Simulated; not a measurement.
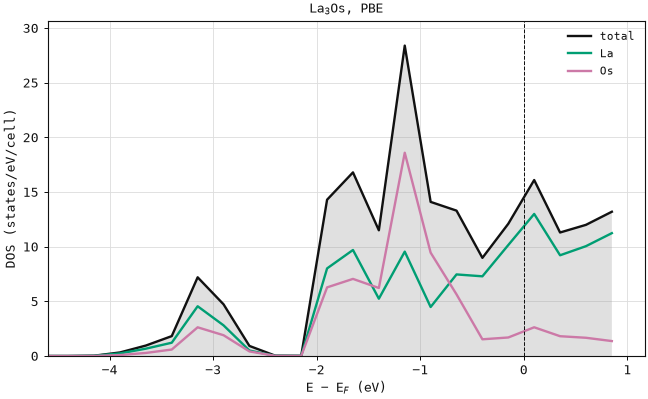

Write a caption that states what the plot shows.

Density of states of La₃Os, space group Pm-3n (No. 223), 8 atoms in the cell. Level of theory: DFT with PBE, PAW plane waves, no spin polarisation, 4×4×4 k mesh, 420 eV cutoff, Methfessel-Paxton smearing of 0.013 eV. Energies are counted from the Fermi level. The partial curves are projected on Löwdin-orthogonalised atomic shells.

It is a metal. The density of states at the Fermi level is about 14 per eV and cell (mean within 0.25 eV), or 1.8 per atom. By projected weight, the states within 0.3 eV of the Fermi level are La (85 %) and Os (15 %). The tallest peak in the window is at −1.2 eV; by projected weight it is Os (65 %) and La (35 %).

The structure was built from a prototype or by substitution, so it need not be a known phase. The cell is at −7 GPa in this functional. Spin-orbit coupling is left out, which matters for Os. The run has no spin polarisation, and a density of states this high at the Fermi level may favour a magnetic state.

The run behind this (8 atoms in its input) needed 48 s of wall time on one thread (processor not recorded). The program was a development build.
